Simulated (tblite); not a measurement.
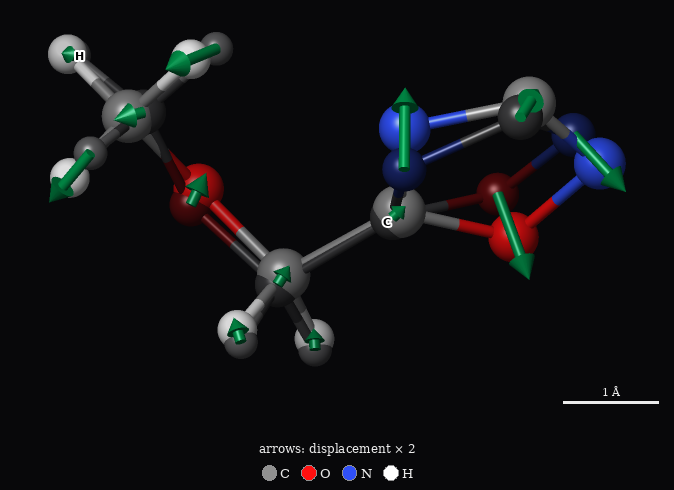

A relaxation of C4H5N2O2 (multiplicity 2). The starting structure is drawn faded, the final one solid; green arrows show the displacements, 2 times their true length. The two geometries are superimposed by the best rigid fit.

Style: ball-and-stick. Shown at a tilt.

Computed with tblite, GFN2-xTB geometry optimisation, gas phase. 

> What happened in the run?

The atom that moves furthest after the best rigid fit is an O atom (0.52 Å). By element the largest moves are O 0.52 Å, N 0.49 Å, H 0.42 Å, C 0.30 Å. Near-neighbour distances that change, for instance: N–O 1.281 → 1.383 Å, C–N 1.326 → 1.286 Å, C–O 1.365 → 1.398 Å, C–O 1.385 → 1.413 Å. Among the angles between lasting bonds that change: N–C–N 106.0° → 116.3°, C–N–O 110.8° → 103.1°, C–C–O 125.3° → 119.8°. Among other motions, torsion angles change about C–C by about 25°. Over 91 geometry steps the energy falls by 11.0 kcal/mol.

Timing: the GFN2-xTB geometry optimisation behind this (13 atoms in its input) took 0.49 s of wall time on one thread of Arm Neoverse V1, with a peak memory of 0.18 GiB. The host was shared, so the time is rough.
